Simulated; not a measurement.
# How the conductance of NbN/AlN/NbN changes with thickness, part 6 of 6

How fast does the current through NbN/AlN/NbN fall with each added layer? Both electrodes are NbN rock salt(111); the barrier is AlN wurtzite(0001) (whole bilayers). In the first transport cell, after relaxation, the nearest pair of electrode and barrier is Nb–N at 2.12 Å, along the normal, at the lower face and Nb–N at 2.92 Å, along the normal, at the upper one. All share a net of side 3.125 Å, which strains the lower electrode by +0.0 % and the barrier by -0.2 %, against typed lattice constants near PBE's. The first steps treat the bulk electrodes alone.

PBE DFT, plane waves, PAW files (the session's first sound run).

So far. Step 8 (Conductance, atomic planes in the barrier 16, gap …): G = 4.7e8 S/m² (1/G = 2134 Ω µm²), 0.015 times the step before of this kind. Apart from band edges and resonances, the largest error estimate is 47 %, from the leads' potential steps. For edges and narrow resonances that could lie between the energies solved the program puts 1923 %, while dropping every other energy moves G by 0.2 %.

## 11. The same cell, other settings, 38 atoms: output.transmission.temperature = 77.0

This step: PBE DFT, plane waves, PAW files; ballistic transmission by layer matching between semi-infinite leads; changed: output.transmission.temperature = 77.0.

System of this step: NbN/AlN/NbN. The cell holds 38 atoms: 16 Nb, 18 N and 4 Al. Cell: a = 3.125 Å, b = 3.125 Å, c = 62.252 Å, α = 90.0°, β = 90.0°, γ = 120.0°. Regions: left electrode, 15 atoms (8 Nb and 7 N); barrier, 8 atoms (4 N and 4 Al); right electrode, 15 atoms (8 Nb and 7 N). Vacuum lies along c.

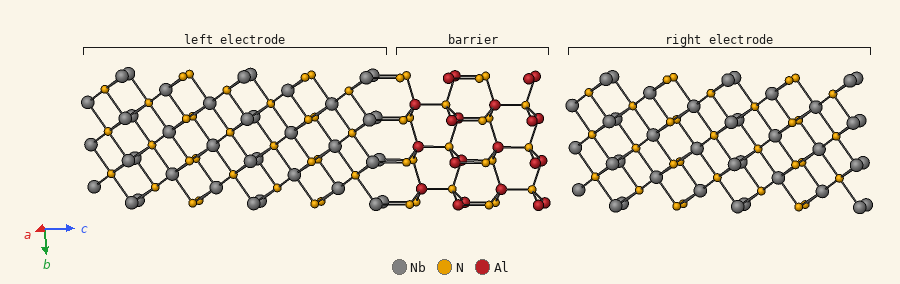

The cell of this step (niobium grey, nitrogen orange, aluminium red). Bonds to atoms that aren't drawn are left out. 1×3×1 cells are drawn. Some periodic images of atoms are drawn too.

It is meant to test how the leads' temperature enters. Where the input is shown as a difference, that is against the step before, not the twin.

input.yaml reads:

```yaml
crystal:
  lattice:
    - [3.125, 0.0, 0.0]
    - [-1.5625, 2.7063293868, 0.0]
    - [0.0, 0.0, 62.2519120014]
  atoms:
    - { symbol: Nb, position: [0.33333333, 0.66666667, 0.1124463454] }
    - { symbol: "N", position: [0.66666667, 0.33333333, 0.1329519643] }
    - { symbol: Nb, position: [0.0, 0.0, 0.1534575833] }
    - { symbol: "N", position: [0.33333333, 0.66666667, 0.1739632022] }
    - { symbol: Nb, position: [0.66666667, 0.33333333, 0.1944688211] }
    - { symbol: "N", position: [0.0, 0.0, 0.21497444] }
    - { symbol: Nb, position: [0.33333333, 0.66666667, 0.2354800589] }
    - { symbol: "N", position: [0.66666667, 0.33333333, 0.2559856778] }
    - { symbol: Nb, position: [0.0, 0.0, 0.2764912968] }
    - { symbol: "N", position: [0.33333333, 0.66666667, 0.2969969157] }
    - { symbol: Nb, position: [0.66666667, 0.33333333, 0.3175025346] }
    - { symbol: "N", position: [0.0, 0.0, 0.3380081535] }
    - { symbol: Nb, position: [0.33333333, 0.66666667, 0.3585137724] }
    - { symbol: "N", position: [0.66666667, 0.33333333, 0.3790193914] }
    - { symbol: Nb, position: [0.0, 0.0, 0.3997396223] }
    - { symbol: "N", position: [0.0, 0.0, 0.433803115] }
    - { symbol: Al, position: [0.33333333, 0.66666667, 0.4424141092] }
    - { symbol: "N", position: [0.33333333, 0.66666667, 0.4735108549] }
    - { symbol: Al, position: [0.0, 0.0, 0.482669852] }
    - { symbol: "N", position: [0.0, 0.0, 0.5137123972] }
    - { symbol: Al, position: [0.33333333, 0.66666667, 0.5228955325] }
    - { symbol: "N", position: [0.33333333, 0.66666667, 0.5539036979] }
    - { symbol: Al, position: [0.0, 0.0, 0.5636254364] }
    - { symbol: Nb, position: [0.33333333, 0.66666667, 0.6008661718] }
    - { symbol: "N", position: [0.66666667, 0.33333333, 0.6209806086] }
    - { symbol: Nb, position: [0.0, 0.0, 0.6414862276] }
    - { symbol: "N", position: [0.33333333, 0.66666667, 0.6619918465] }
    - { symbol: Nb, position: [0.66666667, 0.33333333, 0.6824974654] }
    - { symbol: "N", position: [0.0, 0.0, 0.7030030843] }
    - { symbol: Nb, position: [0.33333333, 0.66666667, 0.7235087032] }
    - { symbol: "N", position: [0.66666667, 0.33333333, 0.7440143222] }
    - { symbol: Nb, position: [0.0, 0.0, 0.7645199411] }
    - { symbol: "N", position: [0.33333333, 0.66666667, 0.78502556] }
    - { symbol: Nb, position: [0.66666667, 0.33333333, 0.8055311789] }
    - { symbol: "N", position: [0.0, 0.0, 0.8260367978] }
    - { symbol: Nb, position: [0.33333333, 0.66666667, 0.8465424167] }
    - { symbol: "N", position: [0.66666667, 0.33333333, 0.8670480357] }
    - { symbol: Nb, position: [0.0, 0.0, 0.8875536546] }
kpoints:
  mp_grid: { grid: [12, 12, 1] }
scf:
  occupations: { method: fermi_dirac, width: 0.1 }
  max_iter: 150
hamiltonian:
  xc: pbe
output:
  transmission:
    kmesh: [12, 12]
    e_range: [-2.5, 2.5]
    de: 0.1
    leads: [[6, 8], [30, 32]]
    temperature: 77.0
  dos: { projected: true, e_range: [-6, 5], de: 0.05 }
  write_potential: true
  write_density: true
  volumetric_format: npy
```

Started as:

```console
$ dft run input.yaml --threads 4 --pin off --max-ram 12288MiB --backend cpu --events-out ev --progress --plain --runs-dir out
```

Numbers of over 12 decimals in the logs are rounded to 6 here.

Output:

```text
[...]
Crystal: 38 atoms, lattice volume = 526.482 Å³
Basis set: ecut = 420 eV, 10205 PW (Γ)
Bands: 193, of which v1, the nominal top of the filled ones, is band 155 counted from 1 (154 counted from 0)
Symmetry: 6 space group operations
[...]
k-points: 19 of 144 (time reversal used)
[...]
SCF iter   1: F=—  HF=-81933.215624 eV  |F-HF|=—  |Δ(HF+E_count)|=         —  Δρ=8.52e-3  dr2=1.33e1  ethr=1.77e-3  ⟨swp⟩=8.3  Hψ=17427  notcnv=0
[...]
SCF iter   9: F=-81933.051657 eV  HF=-81933.051657 eV  |F-HF|=6.64e-8  |Δ(HF+E_count)|=   7.87e-9  Δρ=2.51e-6  dr2=8.50e-8  ethr=3.23e-11  ⟨swp⟩=9.2  Hψ=12039  notcnv=0
SCF 1 converged in 9 iterations: F = -81933.051657 eV  dr2 = 8.50e-8
[...]
transmission: 101 of 1007 steps passed
transmission: 203 of 1007 steps passed
[...]
transmission: 1007 of 1007 steps passed
[...]
SCF converged after 9 iterations
Free energy (F): -81933.051657 eV
[...]
Internal energy: -81932.437981 eV  (E = F + TS)
E sigma→0 (E₀):  -81932.744819 eV
Entropy (-TS):   -0.613676 eV (-16.149 meV/atom)
Fermi energy:    13.422787 eV
[...]
--- Band table (eV; the first three rows and the last of 19) ---
  k-point 0: bands = [... 151 lower, 12.3591, 12.3764, 12.3764, 12.4087, 12.6480, 12.6643, 12.6906, 12.7969, ... 34 higher]
  k-point 1: bands = [... 151 lower, 12.4258, 12.5406, 12.5638, 12.5699, 12.6781, 12.7053, 12.8183, 12.8860, ... 34 higher]
  k-point 2: bands = [... 151 lower, 12.5597, 12.5865, 12.6917, 12.9357, 12.9716, 13.0040, 13.0401, 13.0887, ... 34 higher]
  k-point 18: bands = [... 151 lower, 13.1919, 13.1995, 13.2178, 13.5098, 13.5866, 13.7271, 13.8672, 13.8881, ... 34 higher]
--- Transmission ---
  basis      : 73 plane waves across, 53 finite elements along
  points     : 19, standing for a mesh of 12 x 12
[...]
channels       : 1.847222e0 a spin
[...]
slowest decay  : 0.0357 /Å at (0.3333, 0.3333)
[...]
channels       : 1.763889e0 a spin
[...]
slowest decay  : 0.0006 /Å at (0.2500, 0.1667)
  junction   : crystal 0 to crystal 1, 17.09 to 45.17 Å
    transmission   : 1.267786e-3 a spin
[...]
```

Wall time 2.9 min (4 threads of Arm Neoverse V1, shared host); peak memory 3.4 GiB.

Numbers from this step:

```
free energy                                         : -81933.0517 eV
Fermi energy                                        : 13.42 eV
transmission at the Fermi level (a spin, zone mean) : 0.001268
channels of the lower lead                          : 1.847
channels of the upper lead                          : 1.764
potential step in the lower lead                    : 17.3 meV
potential step in the upper lead                    : 15.6 meV
```

One spin. Transmission, zone mean against energy, zero at the Fermi level:

| energy (eV) | transmission, zone mean |
| --- | --- |
| -2.50 | 0.00188 |
| -2.20 | 0.00317 |
| -2.00 | 0.00843 |
| -1.90 | 0.00354 |
| -1.60 | 4.7e-4 |
| -1.30 | 4.6e-4 |
| -1.00 | 5.7e-4 |
| -0.70 | 4.8e-4 |
| -0.40 | 9.1e-4 |
| -0.10 | 7.0e-4 |
| 0.00 | 0.00127 |
| 0.10 | 8.6e-4 |
| 0.40 | 5.3e-4 |
| 0.70 | 4.2e-4 |
| 1.00 | 3.6e-4 |
| 1.30 | 5.1e-4 |
| 1.60 | 7.2e-4 |
| 1.80 | 0.00148 |
| 1.90 | 7.9e-4 |
| 2.20 | 4.7e-4 |
| 2.50 | 3.9e-4 |

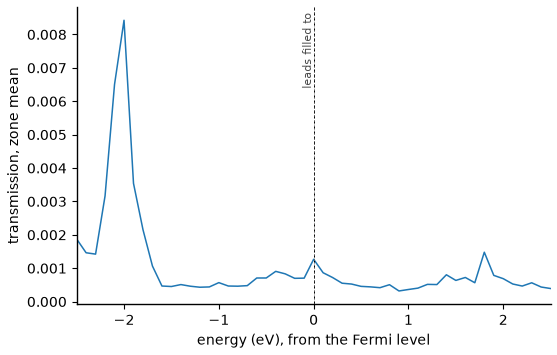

Transmission, zone mean, plotted against energy.

One spin. Table of open channels, zone mean by energy, zero at the Fermi level:

| energy (eV) | lower lead | upper lead |
| --- | --- | --- |
| -2.500 | 0.729 | 0.729 |
| -2.000 | 0.938 | 0.938 |
| -1.500 | 1.25 | 1.25 |
| -1.000 | 1.46 | 1.46 |
| -0.500 | 1.67 | 1.67 |
| 0.000 | 1.85 | 1.76 |
| 0.500 | 1.97 | 2.06 |
| 1.000 | 2.31 | 2.31 |
| 1.500 | 2.58 | 2.58 |
| 2.000 | 2.24 | 2.24 |
| 2.500 | 1.62 | 1.62 |

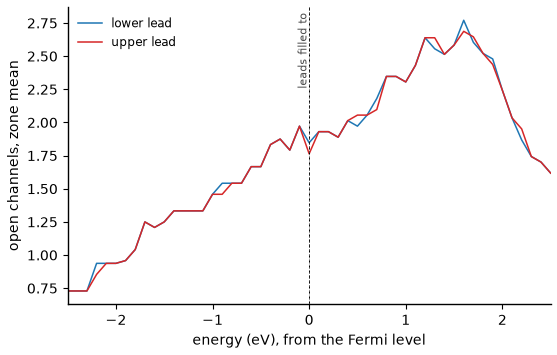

Open channels, zone mean, plotted against energy.

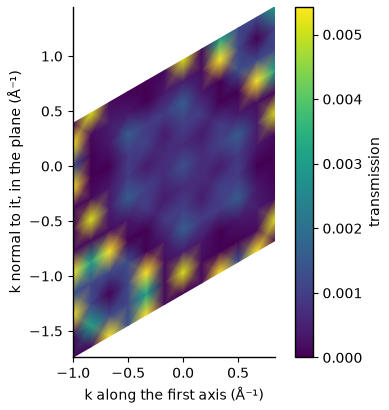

Transmission over k1 and k2. At 0.0000 eV from the Fermi level.

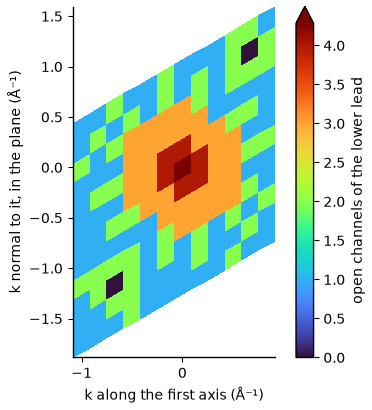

Open channels of the lower lead over k1 and k2. At 0.0000 eV from the Fermi level.

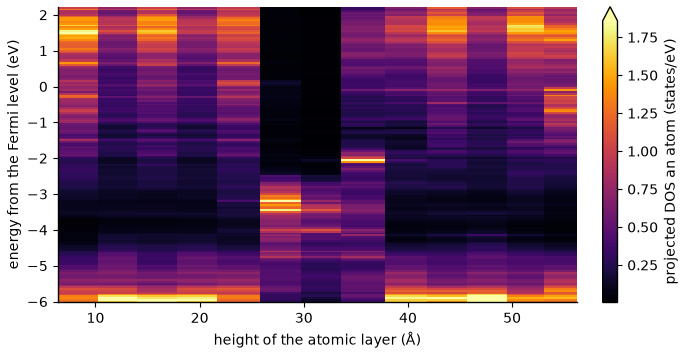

Projected DOS an atom over height of the atomic layer and energy from the Fermi level. Layers: Nb N Nb N Nb N Nb N Nb N Nb N Nb N Nb N Al N Al N Al N Al Nb N Nb N Nb N Nb N Nb N Nb N Nb N Nb; projections on atoms miss part of the total, and the computed bands can run out at the top of the range; a column is the mean of 3 neighbouring layers, the last of those left over.

The temperature enters the conductance and not T(E) itself. This run's window or step doesn't suffice for the thermal average, so it gives no conductance.

## 12. A check of the settings, 34 atoms

This step: PBE DFT, plane waves, PAW files; ballistic transmission by layer matching between semi-infinite leads; changed: output.transmission.e_range = [-0.5, 0.5], output.transmission.de = 0.035.

System of this step: NbN/AlN/NbN. The cell holds 34 atoms: 16 Nb, 16 N and 2 Al. Its edges and angles: a = 3.125 Å, b = 3.125 Å, c = 57.247 Å, α = 90.0°, β = 90.0°, γ = 120.0°. Regions: left electrode, 15 atoms (8 Nb and 7 N); barrier, 4 atoms (2 N and 2 Al); right electrode, 15 atoms (8 Nb and 7 N). Vacuum lies along c.

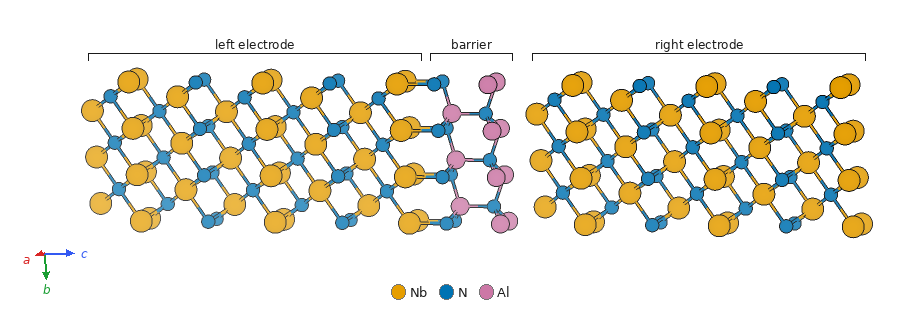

The cell of this step (niobium orange, nitrogen blue, aluminium pink). Bonds to atoms that aren't drawn are left out. 1×3×1 cells are drawn. Some periodic images of atoms are drawn too.

This run repeats an earlier one, its twin (the conductance run, 4 atomic planes between the electrodes), with two settings changed (output.transmission.e_range, output.transmission.de; files written aside). It is meant to test what the energy window and step decide. Where the input is shown as a difference, that is against the step before, not the twin.

input.yaml reads:

```yaml
crystal:
  lattice:
    - [3.125, 0.0, 0.0]
    - [-1.5625, 2.7063293868, 0.0]
    - [0.0, 0.0, 57.2473038177]
  atoms:
    - { symbol: Nb, position: [0.33333333, 0.66666667, 0.122276501] }
    - { symbol: "N", position: [0.66666667, 0.33333333, 0.1445747386] }
    - { symbol: Nb, position: [0.0, 0.0, 0.1668729762] }
    - { symbol: "N", position: [0.33333333, 0.66666667, 0.1891712139] }
    - { symbol: Nb, position: [0.66666667, 0.33333333, 0.2114694515] }
    - { symbol: "N", position: [0.0, 0.0, 0.2337676891] }
    - { symbol: Nb, position: [0.33333333, 0.66666667, 0.2560659268] }
    - { symbol: "N", position: [0.66666667, 0.33333333, 0.2783641644] }
    - { symbol: Nb, position: [0.0, 0.0, 0.300662402] }
    - { symbol: "N", position: [0.33333333, 0.66666667, 0.3229606397] }
    - { symbol: Nb, position: [0.66666667, 0.33333333, 0.3452588773] }
    - { symbol: "N", position: [0.0, 0.0, 0.3675571149] }
    - { symbol: Nb, position: [0.33333333, 0.66666667, 0.3898553526] }
    - { symbol: "N", position: [0.66666667, 0.33333333, 0.4121535902] }
    - { symbol: Nb, position: [0.0, 0.0, 0.4346852014] }
    - { symbol: "N", position: [0.0, 0.0, 0.4717265537] }
    - { symbol: Al, position: [0.33333333, 0.66666667, 0.4810903284] }
    - { symbol: "N", position: [0.33333333, 0.66666667, 0.5149055782] }
    - { symbol: Al, position: [0.0, 0.0, 0.5254771994] }
    - { symbol: Nb, position: [0.33333333, 0.66666667, 0.5659735517] }
    - { symbol: "N", position: [0.66666667, 0.33333333, 0.5878464098] }
    - { symbol: Nb, position: [0.0, 0.0, 0.6101446474] }
    - { symbol: "N", position: [0.33333333, 0.66666667, 0.6324428851] }
    - { symbol: Nb, position: [0.66666667, 0.33333333, 0.6547411227] }
    - { symbol: "N", position: [0.0, 0.0, 0.6770393603] }
    - { symbol: Nb, position: [0.33333333, 0.66666667, 0.699337598] }
    - { symbol: "N", position: [0.66666667, 0.33333333, 0.7216358356] }
    - { symbol: Nb, position: [0.0, 0.0, 0.7439340732] }
    - { symbol: "N", position: [0.33333333, 0.66666667, 0.7662323109] }
    - { symbol: Nb, position: [0.66666667, 0.33333333, 0.7885305485] }
    - { symbol: "N", position: [0.0, 0.0, 0.8108287861] }
    - { symbol: Nb, position: [0.33333333, 0.66666667, 0.8331270238] }
    - { symbol: "N", position: [0.66666667, 0.33333333, 0.8554252614] }
    - { symbol: Nb, position: [0.0, 0.0, 0.877723499] }
kpoints:
  mp_grid: { grid: [12, 12, 1] }
scf:
  occupations: { method: fermi_dirac, width: 0.1 }
  max_iter: 150
hamiltonian:
  xc: pbe
output:
  transmission:
    kmesh: [30, 30]
    e_range: [-0.5, 0.5]
    de: 0.035
    leads: [[6, 8], [26, 28]]
```

Output:

```text
[...]
Crystal: 34 atoms, lattice volume = 484.156 Å³
Basis set: ecut = 420 eV, 9383 PW (Γ)
Bands: 181, of which v1, the nominal top of the filled ones, is band 147 counted from 1 (146 counted from 0)
Symmetry: 6 space group operations
[...]
k-points: 19 of 144 (time reversal used)
[...]
SCF iter   1: F=—  HF=-80084.751788 eV  |F-HF|=—  |Δ(HF+E_count)|=         —  Δρ=8.91e-3  dr2=6.06e1  ethr=1.77e-3  ⟨swp⟩=7.3  Hψ=15803  notcnv=0
[...]
SCF iter   8: F=-80084.579247 eV  HF=-80084.579247 eV  |F-HF|=6.94e-9  |Δ(HF+E_count)|=   1.00e-8  Δρ=1.34e-6  dr2=1.85e-8  ethr=3.40e-11  ⟨swp⟩=9.2  Hψ=10289  notcnv=0
SCF 1 converged in 8 iterations: F = -80084.579247 eV  dr2 = 1.85e-8
[...]
transmission: 413 of 4095 steps passed
transmission: 822 of 4095 steps passed
[...]
transmission: 4095 of 4095 steps passed
SCF converged after 8 iterations
Free energy (F): -80084.579247 eV
[...]
Internal energy: -80083.965529 eV  (E = F + TS)
E sigma→0 (E₀):  -80084.272388 eV
Entropy (-TS):   -0.613718 eV (-18.051 meV/atom)
Fermi energy:    13.791255 eV
[...]
--- Band table (eV; the first three rows and the last of 19) ---
  k-point 0: bands = [... 143 lower, 12.7279, 12.7458, 12.7458, 12.7703, 13.0168, 13.0325, 13.0602, 13.1652, ... 30 higher]
  k-point 1: bands = [... 143 lower, 12.7951, 12.9097, 12.9333, 12.9400, 13.0473, 13.0743, 13.1872, 13.2553, ... 30 higher]
  k-point 2: bands = [... 143 lower, 12.9291, 12.9577, 13.0605, 13.3147, 13.3412, 13.3740, 13.4096, 13.4607, ... 30 higher]
  k-point 18: bands = [... 143 lower, 13.5589, 13.5689, 13.5868, 13.8781, 13.9589, 14.0986, 14.2331, 14.2581, ... 30 higher]
--- Transmission ---
  basis      : 73 plane waves across, 45 finite elements along
  points     : 91, standing for a mesh of 30 x 30
[...]
filled         : 10.3 meV under the level at which it is neutral
    channels       : 1.808889e0 a spin
[...]
slowest decay  : 0.0062 /Å at (0.2667, 0.1667)
[...]
filled         : 18.6 meV under the level at which it is neutral
    channels       : 1.802222e0 a spin
[...]
slowest decay  : 0.0054 /Å at (0.2667, 0.1667)
  junction   : crystal 0 to crystal 1, 17.09 to 40.16 Å
    transmission   : 6.992048e-2 a spin
[...]
resistance     : 1.4926e-2 Ω µm² beyond half of each lead's own
```

Run time: 4.2 min. Hardware: 4 threads; peak memory 2.6 GiB.

Numbers from this step:

* free energy: -80084.5792 eV
* Fermi energy: 13.79 eV
* transmission at the Fermi level (a spin, zone mean): 0.06992
* channels of the lower lead: 1.809
* channels of the upper lead: 1.802
* potential step in the lower lead: 17.2 meV
* potential step in the upper lead: 15.4 meV
* junction conductance: 6.44e13 S/m²
* error estimates by source, in the log's order: 0.7, 0.1, 7.2, 508.5, 1.1 %
* resistance-area product beyond the leads: 0.01493 Ω um²

One spin. Table of transmission, zone mean by energy, zero at the Fermi level:

| energy (eV) | transmission, zone mean |
| --- | --- |
| -0.500 | 0.0513 |
| -0.430 | 0.0539 |
| -0.360 | 0.0550 |
| -0.290 | 0.0621 |
| -0.185 | 0.0654 |
| -0.115 | 0.0656 |
| -0.045 | 0.0684 |
| -0.010 | 0.0699 |
| 0.025 | 0.0685 |
| 0.095 | 0.0780 |
| 0.165 | 0.0599 |
| 0.235 | 0.0661 |
| 0.270 | 0.0634 |
| 0.340 | 0.0575 |
| 0.410 | 0.0614 |
| 0.445 | 0.0672 |
| 0.480 | 0.0622 |

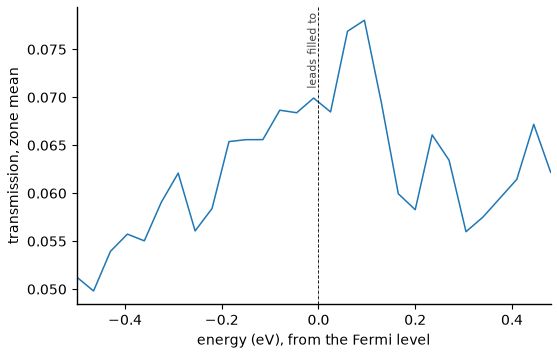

Transmission, zone mean, plotted against energy.

One spin. Open channels, zone mean against energy, zero at the Fermi level:

| energy (eV) | lower lead | upper lead |
| --- | --- | --- |
| -0.500 | 1.71 | 1.71 |
| -0.395 | 1.75 | 1.75 |
| -0.290 | 1.8 | 1.79 |
| -0.185 | 1.83 | 1.83 |
| -0.080 | 1.80 | 1.85 |
| -0.010 | 1.81 | 1.80 |
| 0.060 | 1.84 | 1.86 |
| 0.165 | 1.85 | 1.86 |
| 0.270 | 1.90 | 1.88 |
| 0.375 | 1.96 | 1.96 |
| 0.480 | 2.04 | 2.04 |

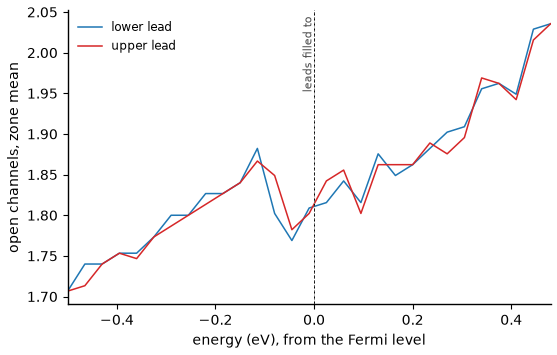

Open channels, zone mean, plotted against energy.

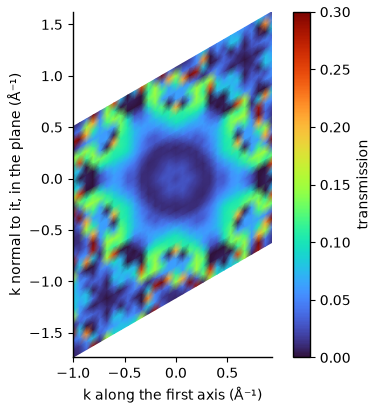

Transmission over k1 and k2. At -0.0100 eV from the Fermi level.

The conductance is 6.4e13 S/m² against 6.4e13 S/m² in the twin: no change within 1 %.

## 13. What came out

```
1/G at 7.52 Å gap : 0.0156 Ω um²
1/G at 22.5 Å gap : 2134 Ω um²
decay constant β  : 0.77 Å⁻¹
```

A fit of ln G against d gives β = 0.77 Å⁻¹, and step by step the slopes are 0.87, 0.66 and 0.83 Å⁻¹. They differ by more than a fifth, so the fit is an average; how much of this is a real bend and how much error of the runs wasn't traced. At the Fermi level the layers of the barrier in the wide-window run (8 planes) hold from 0.0054 to 0.10 states an eV and atom. For band edges and narrow resonances between the energies solved the program's estimate reaches 1923 %, so such features can't be ruled out. The program's largest other error estimate on these conductances is 3066 %, from the leads' potential steps, in the run that gave 8.2e11 S/m², so that value may be off by a large factor, and what is derived from it shares the doubt. No spin-orbit coupling, phonons, disorder or image charges enter; the interfaces are ordered, one cell wide and lattice-matched by strain. Semilocal gaps are too small, which can bring a band edge of the barrier nearer to the Fermi level than it is.

[Logs are printed without paths, hosts, clocks, repeated set-up lines and the standing remarks that a program may print on its own settings, such as how far it seeks lower states.]

[Hosts, paths, dates, database ids (printed as entryN), source tags and the programs' standing remarks are cut or masked in the printed files.]
